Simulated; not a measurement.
# CuRuSe2 (NaFeO2 type): one cell, many starting occupations (series 2), part 2 of 2

Aim: start the open shells of CuRuSe2 (NaFeO2 type) from different occupation matrices at one fixed cell, and see in which states the SCF ends. Cell and atoms stay fixed. This structure was made by substitution into a known type, so it needn't be the compound's stable form.

DFT PBE+U (U_eff = 5 eV on Ru d, around-mean-field double counting), plane waves, PAW. Earlier steps stand in the parts before.

## 3. Random orbitals: single harmonics, second filling

File input.yaml:

```yaml
crystal:
  lattice:
    - [1.90842244, 1.10182821, 6.92830171]
    - [-1.90842244, 1.10182821, 6.92830171]
    - [0.0, -2.20365642, 6.92830171]
  atoms:
    - { symbol: Cu, position: [0.5, 0.5, 0.5] }
    - { symbol: Ru, position: [0.0, 0.0, 0.0], spin: 3.0 }
    - { symbol: Se, position: [0.2667, 0.2667, 0.2667] }
    - { symbol: Se, position: [0.7333, 0.7333, 0.7333] }
basis:
  ecutwfc: 420
  ecutrho_ratio: 4
kpoints:
  mp_grid: { grid: [6, 6, 6] }
hamiltonian:
  xc: pbe
  hubbard:
    sites:
      - { site: 1, l: d, u_eff: 5.0, starting_ns: [{ spin: up, occupation_matrix: s1up }, { spin: down, occupation_matrix: s1down }] }
    double_counting: amf
    occupation_matrices:
      s1up:
        matrix:
          - [0.97, 0.0, 0.0, 0.0, 0.0]
          - [0.0, 0.02, 0.0, 0.0, 0.0]
          - [0.0, 0.0, 0.97, 0.0, 0.0]
          - [0.0, 0.0, 0.0, 0.97, 0.0]
          - [0.0, 0.0, 0.0, 0.0, 0.97]
      s1down:
        matrix:
          - [0.02, 0.0, 0.0, 0.0, 0.0]
          - [0.0, 0.02, 0.0, 0.0, 0.0]
          - [0.0, 0.0, 0.97, 0.0, 0.0]
          - [0.0, 0.0, 0.0, 0.02, 0.0]
          - [0.0, 0.0, 0.0, 0.0, 0.02]
    ns_hold: { iters: 12 }
scf:
  occupations: { method: gaussian, width: 0.05 }
  lower_state_search: "off"
  max_iter: 150
output:
  forces: true
  stress: true
  eigenvalues: true
  populations: true
  hubbard: { sites: [{ site: 1, l: d }] }
magnetization:
  spin_polarized: true
```

The typed matrices put 0.97 on the chosen orbitals and 0.02 on the others, and are held for 12 cycles.

On the command line:

```sh
> dft run input.yaml --threads 2 --pin off --max-ram 3072MiB --backend cpu --events-out ev --progress --plain --runs-dir out
```

The program printed, cut to the lines that bear on the results:

```text
Warning: crystal.symmetry: narrowed to the stabiliser of the occupation matrices — unitary ops 12 → 4; lowered by the specified shell (site 1, l: d); largest admitted image defect 4.4e-16, smallest excluded 7.1e-1 — at a splitting's scale: the group the occupation matrices' own texture admits
Warning: RAYON_NUM_THREADS=2 ignored (pool sized by the plan → 2); use --threads N
[...]
Cu: projections on atomic orbitals take those of the free atom [Ne] 3s2 3p6 3d10 4s1, of charge +0.00 (hamiltonian.pseudopotentials.projection_atoms); the dataset's partial waves leave at most 2.0e-6 of an orbital's norm unspanned inside its sphere
Ru: projections on atomic orbitals take those of the free atom [Ar 3d10] 4s2 4p6 4d7 5s1, of charge +0.00 (hamiltonian.pseudopotentials.projection_atoms); the dataset's partial waves leave at most 8.1e-6 of an orbital's norm unspanned inside its sphere
Se: projections on atomic orbitals take those of the free atom [Ar] 3d10 4s2 4p4, of charge +0.00 (hamiltonian.pseudopotentials.projection_atoms); the dataset's partial waves leave at most 2.3e-6 of an orbital's norm unspanned inside its sphere
[...]
Pseudopotentials: kind: paw
[...]
WARN: hamiltonian.hubbard: on 2 of 2 specified blocks the occupation matrix of this SCF's result fails the test of the specified filling. At site 1 ↑ (sites count from 0 in the list of atoms of the cell that this SCF solves) the least filled combination of the orbitals specified full has [...]
       -4.643577       0.000000       0.000000
        0.000000      -4.643536       0.000045
        0.000000       0.000056      -7.562600
  P = ⅓ Tr σ = -5.6166 GPa (-56.166 kbar)
--- Band table (eV; the first three rows and the last of 136) ---
[...]
Occupation matrices written to <dir>
--- Löwdin populations: 4 sites ---
  site symbol       q [e]    m [muB]
     0     Cu     18.5126     0.0347
     1     Ru     15.4714     0.6912
     2     Se     16.4219     0.1334
     3     Se     16.4219     0.1334
  spilling = 0.002570 (of n_electrons = 67.000000)
--- Occupation matrices: 1 shell (run DFT+U table (all-electron-ortho-atomic); ε = 3.28e-3) ---
  Ru1 d_4D: site group D3d (-3m)
  Ru1 d_4D up     Tr n = 3.7883  λ = 0.415 0.415 0.984 0.984 0.990  [2× xz 0.31 (Eg 1.00) Eg(1.00) | 2× xy 0.31 (T2g 1.00) Eg(1.00) | z2 1.00 (T2g 1.00) A1g(1.00)]
  Ru1 d_4D dn     Tr n = 3.1079  λ = 0.063 0.542 0.542 0.981 0.981  [z2 1.00 (T2g 1.00) A1g(1.00) | 2× yz 0.29 (Eg 0.99) Eg(1.00) | 2× x2-y2 0.29 (T2g 0.99) Eg(1.00)]
  specified occupation → Ru1 d_4D up: matrix, ‖Δ‖_F = 0.9402, Tr Δ = +0.1117, displaced = 0.7906, d_λ = 0.6819; orbital distance = 0.9419
  specified occupation → Ru1 d_4D dn: matrix, ‖Δ‖_F = 1.3955, Tr Δ = -2.0579, displaced = 1.3143, d_λ = 1.2122; orbital distance = 1.0358
  Tr n, λ and their labels are of the run-group-symmetrised matrices; stabiliser: 12 of 24 elements of G0×{1,Θ} (closed), max defect 8.0e-5 at τ = 7.0e-4
```

It took 76 s on 2 threads of Intel Xeon Platinum 8375C at 2.90GHz (Ice Lake), shared host; peak memory 0.81 GiB.

Result: a gap on the mesh of 0.26 eV, pressure -5.6 GPa, moments in spheres Ru 0.58; Se 0.08 μB, largest force component 0.55 eV/Å, 4 symmetry operations imposed. The program reports that the typed filling wasn't kept.

How the shells are filled (orbitals counted by the eigenvalues of the occupation matrices):

| shell | channel | electrons | over 0.8 | 0.2 to 0.8 | under 0.2 |
| --- | --- | --- | --- | --- | --- |
| Ru 4d (atom 2) | up | 3.79 | 3 | 2 | 0 |
| Ru 4d (atom 2) | down | 3.11 | 2 | 2 | 1 |

## 4. Random orbitals: single harmonics, first filling

Edit input.yaml of step 3 so:

```diff
@@ -7,3 +7,3 @@
     - { symbol: Cu, position: [0.5, 0.5, 0.5] }
-    - { symbol: Ru, position: [0.0, 0.0, 0.0], spin: 3.0 }
+    - { symbol: Ru, position: [0.0, 0.0, 0.0], spin: 5.0 }
     - { symbol: Se, position: [0.2667, 0.2667, 0.2667] }
@@ -25,3 +25,3 @@
           - [0.97, 0.0, 0.0, 0.0, 0.0]
-          - [0.0, 0.02, 0.0, 0.0, 0.0]
+          - [0.0, 0.97, 0.0, 0.0, 0.0]
           - [0.0, 0.0, 0.97, 0.0, 0.0]
@@ -33,3 +33,3 @@
           - [0.0, 0.02, 0.0, 0.0, 0.0]
-          - [0.0, 0.0, 0.97, 0.0, 0.0]
+          - [0.0, 0.0, 0.02, 0.0, 0.0]
           - [0.0, 0.0, 0.0, 0.02, 0.0]
```

At this filling each channel is wholly full or empty, so no choice of orbitals remains. The typed matrices put 0.97 on the chosen orbitals and 0.02 on the others, and are held for 12 cycles.

On the command line:

```sh
> dft run input.yaml --threads 2 --pin off --max-ram 3072MiB --backend cpu --events-out ev --progress --plain --runs-dir out
```

The program printed, cut to the lines that bear on the results:

```text
Warning: RAYON_NUM_THREADS=2 ignored (pool sized by the plan → 2); use --threads N
[...]
Cu: projections on atomic orbitals take those of the free atom [Ne] 3s2 3p6 3d10 4s1, of charge +0.00 (hamiltonian.pseudopotentials.projection_atoms); the dataset's partial waves leave at most 2.0e-6 of an orbital's norm unspanned inside its sphere
Ru: projections on atomic orbitals take those of the free atom [Ar 3d10] 4s2 4p6 4d7 5s1, of charge +0.00 (hamiltonian.pseudopotentials.projection_atoms); the dataset's partial waves leave at most 8.1e-6 of an orbital's norm unspanned inside its sphere
Se: projections on atomic orbitals take those of the free atom [Ar] 3d10 4s2 4p4, of charge +0.00 (hamiltonian.pseudopotentials.projection_atoms); the dataset's partial waves leave at most 2.3e-6 of an orbital's norm unspanned inside its sphere
[...]
[... 3 set-up lines as earlier in the session ...]
[...]
WARN: the starting moments were not kept: the SCF closed with an absolute magnetisation of 3.1e-5 μB, where they sum to 5 μB in size (1 site). That is at most 0.1 of that sum. Measured as dr2_m measures the in/out step, that magnetisation stands 2.5e-10 eV from none, at or under the [...]
--- Band table (eV; the first three rows and the last of 64) ---
[...]
Occupation matrices written to <dir>
--- Löwdin populations: 4 sites ---
  site symbol       q [e]    m [muB]
     0     Cu     18.4892     0.0000
     1     Ru     15.6868     0.0000
     2     Se     16.3283     0.0000
     3     Se     16.3283     0.0000
  spilling = 0.002499 (of n_electrons = 67.000000)
--- Occupation matrices: 1 shell (run DFT+U table (all-electron-ortho-atomic); ε = 3.13e-4) ---
  Ru1 d_4D: site group D3d (-3m)
  Ru1 d_4D up     Tr n = 3.5655  λ = 0.360 0.360 0.931 0.958 0.958  [2× xz 0.33 (Eg 1.00) Eg(1.00) | z2 1.00 (T2g 1.00) A1g(1.00) | 2× x2-y2 0.33 (T2g 1.00) Eg(1.00)]
  Ru1 d_4D dn     Tr n = 3.5655  λ = 0.360 0.360 0.931 0.958 0.958  [2× xz 0.33 (Eg 1.00) Eg(1.00) | z2 1.00 (T2g 1.00) A1g(1.00) | 2× x2-y2 0.33 (T2g 1.00) Eg(1.00)]
  specified occupation → Ru1 d_4D up: matrix, ‖Δ‖_F = 0.8642, Tr Δ = +1.2845, displaced = 0.6422, d_λ = 0.8642; orbital distance = 0.0000
  specified occupation → Ru1 d_4D dn: matrix, ‖Δ‖_F = 1.6789, Tr Δ = -3.4655, displaced = 1.7327, d_λ = 1.6789; orbital distance = 0.0000
  Tr n, λ and their labels are of the run-group-symmetrised matrices; stabiliser: 24 of 24 elements of G0×{1,Θ} (closed), max defect 1.7e-5 at τ = 6.6e-5
```

Wall time 28 s (2 threads of Intel Xeon Platinum 8375C at 2.90GHz (Ice Lake), shared host); peak memory 0.62 GiB.

End state: no gap, pressure -7.5 GPa, no moment over 0.05 μB in any sphere, largest force component 0.63 eV/Å, 12 symmetry operations imposed. The program reports that the typed filling wasn't kept.

How the shells are filled (orbitals counted by the eigenvalues of the occupation matrices):

| shell | channel | electrons | over 0.8 | 0.2 to 0.8 | under 0.2 |
| --- | --- | --- | --- | --- | --- |
| Ru 4d (atom 2) | up | 3.57 | 3 | 2 | 0 |
| Ru 4d (atom 2) | down | 3.57 | 3 | 2 | 0 |

## 5. Random orbitals: fully mixed, one electron fewer

Edit input.yaml of step 4 so:

```diff
@@ -7,3 +7,3 @@
     - { symbol: Cu, position: [0.5, 0.5, 0.5] }
-    - { symbol: Ru, position: [0.0, 0.0, 0.0], spin: 5.0 }
+    - { symbol: Ru, position: [0.0, 0.0, 0.0], spin: 4.0 }
     - { symbol: Se, position: [0.2667, 0.2667, 0.2667] }
@@ -25,6 +25,6 @@
           - [0.97, 0.0, 0.0, 0.0, 0.0]
-          - [0.0, 0.97, 0.0, 0.0, 0.0]
-          - [0.0, 0.0, 0.97, 0.0, 0.0]
-          - [0.0, 0.0, 0.0, 0.97, 0.0]
-          - [0.0, 0.0, 0.0, 0.0, 0.97]
+          - [0.0, 0.26906, 0.40752, 0.0652, 0.0652]
+          - [0.0, 0.40752, 0.73307, -0.03791, -0.03791]
+          - [0.0, 0.0652, -0.03791, 0.96393, -0.00607]
+          - [0.0, 0.0652, -0.03791, -0.00607, 0.96393]
       s1down:
```

The typed matrices put 0.97 on the chosen orbitals and 0.02 on the others, and are held for 12 cycles.

On the command line:

```sh
> dft run input.yaml --threads 2 --pin off --max-ram 3072MiB --backend cpu --events-out ev --progress --plain --runs-dir out
```

The program printed, cut to the lines that bear on the results:

```text
Warning: crystal.symmetry: narrowed to the stabiliser of the occupation matrices — unitary ops 12 → 2; lowered by the specified shell (site 1, l: d); largest admitted image defect 4.4e-16, smallest excluded 1.5e-1 — at a splitting's scale: the group the occupation matrices' own texture admits
Warning: RAYON_NUM_THREADS=2 ignored (pool sized by the plan → 2); use --threads N
[...]
Cu: projections on atomic orbitals take those of the free atom [Ne] 3s2 3p6 3d10 4s1, of charge +0.00 (hamiltonian.pseudopotentials.projection_atoms); the dataset's partial waves leave at most 2.0e-6 of an orbital's norm unspanned inside its sphere
Ru: projections on atomic orbitals take those of the free atom [Ar 3d10] 4s2 4p6 4d7 5s1, of charge +0.00 (hamiltonian.pseudopotentials.projection_atoms); the dataset's partial waves leave at most 8.1e-6 of an orbital's norm unspanned inside its sphere
Se: projections on atomic orbitals take those of the free atom [Ar] 3d10 4s2 4p4, of charge +0.00 (hamiltonian.pseudopotentials.projection_atoms); the dataset's partial waves leave at most 2.3e-6 of an orbital's norm unspanned inside its sphere
[...]
[... 1 set-up line as earlier in the session ...]
[...]
WARN: hamiltonian.hubbard: on 2 of 2 specified blocks the occupation matrix of this SCF's result fails the test of the specified filling. At site 1 ↑ (sites count from 0 in the list of atoms of the cell that this SCF solves) the least filled combination of the orbitals specified full has [...]
        0.165902      -5.196751       0.025732
       -0.044784       0.025728      -5.970914
  P = ⅓ Tr σ = -5.5185 GPa (-55.185 kbar)
--- Band table (eV; the first three rows and the last of 224) ---
[...]
Occupation matrices written to <dir>
--- Löwdin populations: 4 sites ---
  site symbol       q [e]    m [muB]
     0     Cu     18.5055    -0.0361
     1     Ru     15.4759    -0.6840
     2     Se     16.4224    -0.1365
     3     Se     16.4224    -0.1365
  spilling = 0.002593 (of n_electrons = 67.000000)
--- Occupation matrices: 1 shell (run DFT+U table (all-electron-ortho-atomic); ε = 5.19e-3) ---
  Ru1 d_4D: site group D3d (-3m)
  Ru1 d_4D up     Tr n = 3.1159  λ = 0.075 0.493 0.587 0.981 0.981  [xy 0.47 (T2g 1.00) Eg(0.99) | xz 0.48 (Eg 0.99) Eg(1.00) | yz 0.54 (Eg 1.00) Eg(1.00) | 2× z2 0.49 (T2g 1.00) Eg(0.51)]
  Ru1 d_4D dn     Tr n = 3.7871  λ = 0.401 0.429 0.983 0.984 0.990  [xz 0.50 (Eg 1.00) Eg(1.00) | yz 0.54 (Eg 1.00) Eg(1.00) | 2× z2 0.49 (T2g 1.00) Eg(0.51) | xy 0.48 (T2g 1.00) Eg(0.97)]
  specified occupation → Ru1 d_4D up: matrix, ‖Δ‖_F = 0.9614, Tr Δ = +0.7841, displaced = 0.7869, d_λ = 0.6144; orbital distance = 1.1633
  specified occupation → Ru1 d_4D dn: matrix, ‖Δ‖_F = 1.7637, Tr Δ = -3.6871, displaced = 1.8435, d_λ = 1.7637; orbital distance = 0.0000
  Tr n, λ and their labels are of the run-group-symmetrised matrices; stabiliser: 4 of 24 elements of G0×{1,Θ} (closed), max defect 9.2e-4 at τ = 1.1e-3
```

Caution: the run may have ended on a state that is not the lowest.

Run time: 3.2 min. Hardware: 2 threads of Intel Xeon Platinum 8375C at 2.90GHz (Ice Lake), shared host; peak memory 1.1 GiB.

End state: a gap on the mesh of 0.17 eV, pressure -5.5 GPa, moments in spheres Ru -0.57; Se -0.08 μB, largest force component 0.75 eV/Å, 2 symmetry operations imposed. The program reports that the typed filling wasn't kept. It flags that the state may be a saddle point.

How the shells are filled (orbitals counted by the eigenvalues of the occupation matrices):

| shell | channel | electrons | over 0.8 | 0.2 to 0.8 | under 0.2 |
| --- | --- | --- | --- | --- | --- |
| Ru 4d (atom 2) | up | 3.12 | 2 | 2 | 1 |
| Ru 4d (atom 2) | down | 3.79 | 3 | 2 | 0 |

## 6. Random orbitals: drawn by pairs, second filling

File input.yaml:

```yaml
crystal:
  lattice:
    - [1.90842244, 1.10182821, 6.92830171]
    - [-1.90842244, 1.10182821, 6.92830171]
    - [0.0, -2.20365642, 6.92830171]
  atoms:
    - { symbol: Cu, position: [0.5, 0.5, 0.5] }
    - { symbol: Ru, position: [0.0, 0.0, 0.0], spin: 1.0 }
    - { symbol: Se, position: [0.2667, 0.2667, 0.2667] }
    - { symbol: Se, position: [0.7333, 0.7333, 0.7333] }
basis:
  ecutwfc: 420
  ecutrho_ratio: 4
kpoints:
  mp_grid: { grid: [6, 6, 6] }
hamiltonian:
  xc: pbe
  hubbard:
    sites:
      - { site: 1, l: d, u_eff: 5.0, starting_ns: [{ spin: up, occupation_matrix: s1up }, { spin: down, occupation_matrix: s1down }] }
    double_counting: amf
    occupation_matrices:
      s1up:
        matrix:
          - [0.02, 0.0, 0.0, 0.0, 0.0]
          - [0.0, 0.495, 0.475, 0.0, 0.0]
          - [0.0, 0.475, 0.495, 0.0, 0.0]
          - [0.0, 0.0, 0.0, 0.97, 0.0]
          - [0.0, 0.0, 0.0, 0.0, 0.97]
      s1down:
        matrix:
          - [0.73413, 0.0, 0.0, 0.41042, 0.0]
          - [0.0, 0.495, 0.0, 0.0, -0.475]
          - [0.0, 0.0, 0.02, 0.0, 0.0]
          - [0.41042, 0.0, 0.0, 0.25587, 0.0]
          - [0.0, -0.475, 0.0, 0.0, 0.495]
    ns_hold: until_converged
scf:
  occupations: { method: gaussian, width: 0.05 }
  lower_state_search: "off"
  max_iter: 150
output:
  forces: true
  stress: true
  eigenvalues: true
  populations: true
  hubbard: { sites: [{ site: 1, l: d }] }
magnetization:
  spin_polarized: true
```

The typed matrices put 0.97 on the chosen orbitals and 0.02 on the others, and are held until the SCF converges, then released.

On the command line:

```sh
> dft run input.yaml --threads 2 --pin off --max-ram 3072MiB --backend cpu --events-out ev --progress --plain --runs-dir out
```

The program printed, cut to the lines that bear on the results:

```text
Warning: crystal.symmetry: narrowed to the stabiliser of the occupation matrices — unitary ops 12 → 2; lowered by the specified shell (site 1, l: d); largest admitted image defect 4.4e-16, smallest excluded 6.2e-1 — at a splitting's scale: the group the occupation matrices' own texture admits
Warning: RAYON_NUM_THREADS=2 ignored (pool sized by the plan → 2); use --threads N
[...]
Cu: projections on atomic orbitals take those of the free atom [Ne] 3s2 3p6 3d10 4s1, of charge +0.00 (hamiltonian.pseudopotentials.projection_atoms); the dataset's partial waves leave at most 2.0e-6 of an orbital's norm unspanned inside its sphere
Ru: projections on atomic orbitals take those of the free atom [Ar 3d10] 4s2 4p6 4d7 5s1, of charge +0.00 (hamiltonian.pseudopotentials.projection_atoms); the dataset's partial waves leave at most 8.1e-6 of an orbital's norm unspanned inside its sphere
Se: projections on atomic orbitals take those of the free atom [Ar] 3d10 4s2 4p4, of charge +0.00 (hamiltonian.pseudopotentials.projection_atoms); the dataset's partial waves leave at most 2.3e-6 of an orbital's norm unspanned inside its sphere
[...]
[... 1 set-up line as earlier in the session ...]
[...]
WARN: hamiltonian.hubbard: on 2 of 2 specified blocks the occupation matrix of this SCF's result fails the test of the specified filling. At site 1 ↑ (sites count from 0 in the list of atoms of the cell that this SCF solves) the least filled combination of the orbitals specified full has [...]
       -4.643434      -0.000106       0.000080
       -0.000101      -4.643637      -0.000127
        0.000083      -0.000119      -7.562651
  P = ⅓ Tr σ = -5.6166 GPa (-56.166 kbar)
--- Band table (eV; the first three rows and the last of 224) ---
[...]
Occupation matrices written to <dir>
--- Löwdin populations: 4 sites ---
  site symbol       q [e]    m [muB]
     0     Cu     18.5126    -0.0347
     1     Ru     15.4714    -0.6911
     2     Se     16.4219    -0.1334
     3     Se     16.4219    -0.1334
  spilling = 0.002570 (of n_electrons = 67.000000)
--- Occupation matrices: 1 shell (run DFT+U table (all-electron-ortho-atomic); ε = 3.78e-3) ---
  Ru1 d_4D: site group D3d (-3m)
  Ru1 d_4D up     Tr n = 3.1080  λ = 0.063 0.542 0.542 0.981 0.981  [z2 1.00 (T2g 1.00) A1g(1.00) | 2× yz 0.29 (Eg 0.99) Eg(1.00) | 2× x2-y2 0.29 (T2g 0.99) Eg(1.00)]
  Ru1 d_4D dn     Tr n = 3.7883  λ = 0.415 0.415 0.984 0.984 0.990  [2× xz 0.31 (Eg 1.00) Eg(1.00) | 2× xy 0.31 (T2g 1.00) Eg(1.00) | z2 1.00 (T2g 1.00) A1g(1.00)]
  specified occupation → Ru1 d_4D up: matrix, ‖Δ‖_F = 0.9023, Tr Δ = -0.1580, displaced = 0.7345, d_λ = 0.6765; orbital distance = 0.9629
  specified occupation → Ru1 d_4D dn: matrix, ‖Δ‖_F = 1.5547, Tr Δ = -1.7883, displaced = 1.5340, d_λ = 1.1144; orbital distance = 1.3533
  Tr n, λ and their labels are of the run-group-symmetrised matrices; stabiliser: 12 of 24 elements of G0×{1,Θ} (closed), max defect 4.5e-4 at τ = 8.0e-4
```

It took 3 min on 2 threads of Intel Xeon Platinum 8375C at 2.90GHz (Ice Lake), shared host; peak memory 1.1 GiB.

Result: a gap on the mesh of 0.26 eV, pressure -5.6 GPa, moments in spheres Ru -0.58; Se -0.08 μB, largest force component 0.55 eV/Å, 2 symmetry operations imposed. The program reports that the typed filling wasn't kept.

How the shells are filled (orbitals counted by the eigenvalues of the occupation matrices):

| shell | channel | electrons | over 0.8 | 0.2 to 0.8 | under 0.2 |
| --- | --- | --- | --- | --- | --- |
| Ru 4d (atom 2) | up | 3.11 | 2 | 2 | 1 |
| Ru 4d (atom 2) | down | 3.79 | 3 | 2 | 0 |

## 7. The states in order of energy

This closing draws on all 2 parts.

Energies count from the lowest free state and have the smearing extrapolated to zero.

| start | energy (meV/atom) | gap (eV) | pressure (GPa) | largest moment (μB) | SCF cycles | time |
| --- | --- | --- | --- | --- | --- | --- |
| random orbitals: single harmonics, second filling | 0.0 | 0.26 | -5.6 | 0.58 | 56 | 76 s |
| random orbitals: drawn by pairs, second filling | 0.0 | 0.26 | -5.6 | 0.58 | 64 | 3 min |
| random orbitals: fully mixed, one electron fewer | 9.9 | 0.17 | -5.5 | 0.57 | 82 | 3.2 min |
| random orbitals: drawn by pairs, first filling (earlier series) | 119.2 | metal | -7.5 | 0.00 | 31 | 26 s |
| from atoms, default search | 119.2 | metal | -7.5 | 0.00 | 42 | 2.9 min |
| random orbitals: single harmonics, first filling | 119.2 | metal | -7.5 | 0.00 | 38 | 28 s |

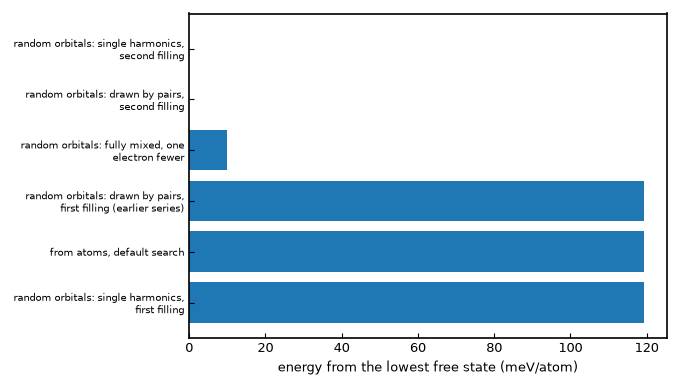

Energy of each end state.

The 6 free runs end at 3 energies more than 1 meV/atom apart (states closer than that can still differ), spread over 119 meV/atom; the lowest came from «random orbitals: single harmonics, second filling» and 1 more start. Their gaps on the mesh range from zero to 0.26 eV, so the gap depends on the state reached. The run with the program's default settings ends 119 meV/atom above the lowest one found. So large a U on a 4d or 5d shell is far over usual values; moments found here can be its artefacts. Around-mean-field double counting penalises high spin, so low-spin or metallic winners can come from that choice. The lowest state found need not be the ground state, and the geometry wasn't relaxed for any of them.
